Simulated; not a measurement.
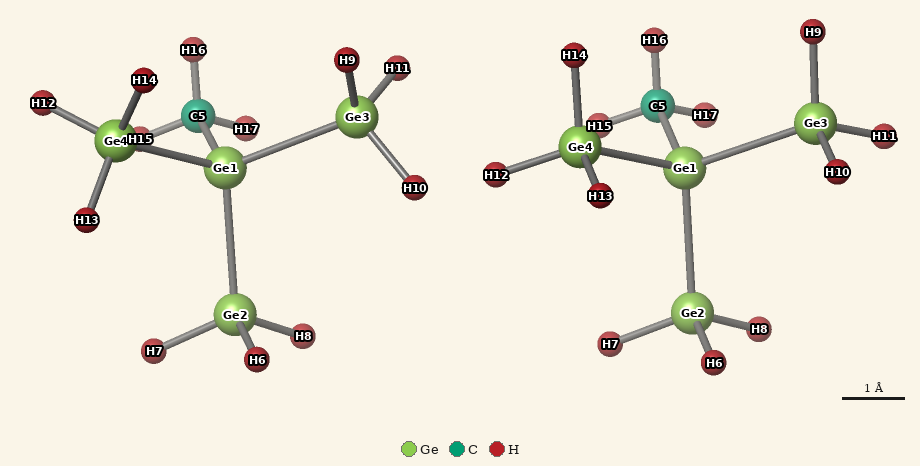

Two geometries of CH$_{12}$Ge$_{4}$, drawn at one scale. One is the start of a relaxation, the other its converged end. The picture is a ball-and-stick view, seen at a tilt.

Computed with RKS PBE0-D4/def2-TZVP. Set-up: force threshold 0.005 eV/Å; at most 200 steps.

Question: Which one is relaxed?

Answer: The right one is the relaxed one. The largest moves after the best rigid fit, 1.21 Å, are those of H11 and H12. By element the largest moves are H 1.21 Å, Ge 0.21 Å, C 0.18 Å. Some distances before and after: Ge2–H6 1.549 → 1.538 Å. Bond angles that change, for instance: Ge3–Ge1–Ge4 112.2° → 108.9°, Ge1–Ge3–H11 108.6° → 110.7°. Among other motions, groups turn about Ge1–Ge4 by about 50°, Ge1–Ge3 by about 50°. After 20 geometry steps the energy has fallen by 0.054 eV. The largest force component goes from 0.24 to 0.0015 eV/Å. The forces were under the threshold at step 16 (counted from 0), but the run went on from there.

Timing: the PBE0-D4/def2-TZVP relaxation behind this (17 atoms in its input) took 59 s (wall time) on one NVIDIA H100 GPU, with 5 threads of AMD EPYC 7R13. The host and GPU were shared, and the program was a development build.
